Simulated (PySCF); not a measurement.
# Run report: SiH2F2, single-point calculation

- system: SiH2F2
- method: CCSD(T)/SBKJC, RHF, core potentials sbkjc (PySCF 2.14.0)

The geometry comes from this level: PBE0-D4/def2-TZVP.

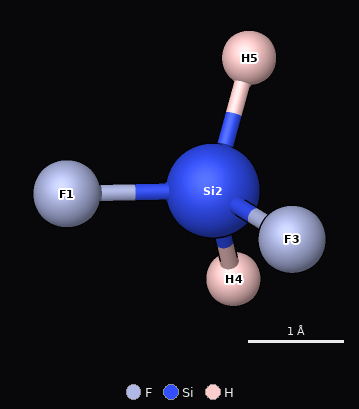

**Figure 1.** The input geometry (ball-and-stick view, seen at a tilt; atoms are numbered from 1 in the order of the input).

Input file (job.py):
```python
from pyscf import gto, scf, cc

mol = gto.M(
    atom='geometry.xyz',
    basis='sbkjc',
    charge=0,
    max_memory=1860,
    ecp={'F': 'sbkjc', 'Si': 'sbkjc'},
    symmetry=True,
    verbose=3,
)

mf = scf.RHF(mol)
mf.kernel()

mycc = cc.CCSD(mf)
mycc.kernel()
e_t = mycc.ccsd_t()
e_tot = mycc.e_tot + e_t
print('E = %.10f Eh' % e_tot)
```

File geometry.xyz:
```
5
F2H2Si
F     -1.079010     0.538200     0.980720
Si    -0.005220    -0.000540    -0.054090
F      1.247630    -0.520590     0.766910
H     -0.590470    -1.138740    -0.786300
H      0.427070     1.121680    -0.907250
```

Run on 1 thread of Intel Xeon @ 2.50GHz (Skylake/Cascade Lake), 189 GiB of memory available, shared host.

Launch command:
```bash
OMP_NUM_THREADS=1 python job.py
```

The program's output:
```
converged SCF energy = -52.620122432888
E(CCSD) = -52.87420346792162  E_corr = -0.2540810350336124
CCSD(T) correction = -0.00595890545890516
E = -52.8801623734 Eh
```

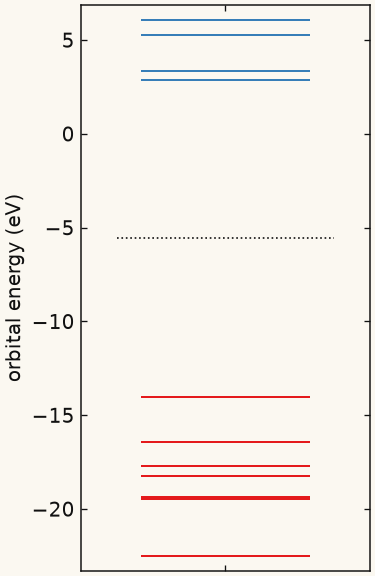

**Figure 2.** Orbital energies near the frontier (SCF reference); the dotted line parts filled from empty levels, and levels within 0.02 eV of each other stand side by side. Highest filled −14.05 eV, lowest empty 2.89 eV, 16.94 eV apart.

Results in brief:

```tsv
quantity	value
outcome	converged
total energy	−52.880162 hartree
SCF energy	−52.620122 hartree
correlation energy	−0.260040 hartree
(T) correction	−0.005959 hartree
basis functions	28
T1 diagnostic	0.012
HOMO of the SCF reference	−14.05 eV
LUMO of the SCF reference	2.89 eV
wall time	2.1 s
peak memory	0.13 GiB
```
